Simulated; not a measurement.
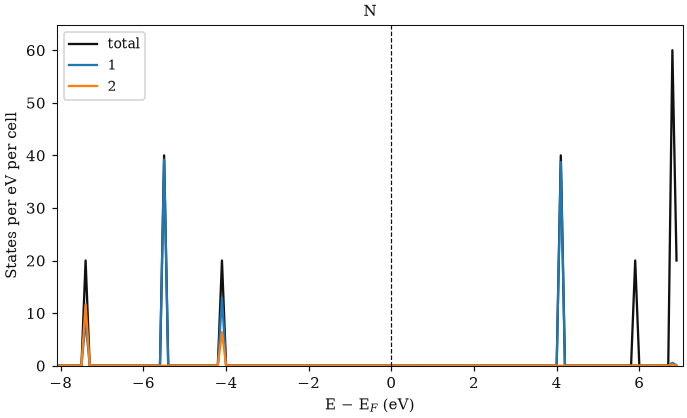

Density of states. Energies are counted from the Fermi level. The partial curves are projected on Löwdin-orthogonalised atomic shells; they sum to less than the total at higher energies, where shells without a projector contribute.

Calculation on N (molecule), 2 atoms in the cell, molecule type.

Method: DFT PBE, spin-orbit coupling, plane waves, PAW, one k point, Γ, 600 eV cutoff, Gaussian smearing of 0.01 eV.

Assign each number in the legend. The candidates: N 2p, N 2s.

Answer. 1 is N 2p; 2 is N 2s.

Is there a gap at the Fermi level, and how wide?

Answer. There is a gap; over the k points computed it is 8.24 eV.

Run time: a run of the calculation behind this (2 atoms in its input, 2 SCF iterations) took 8.8 s on 4 threads (processor not recorded). The program was a development build.
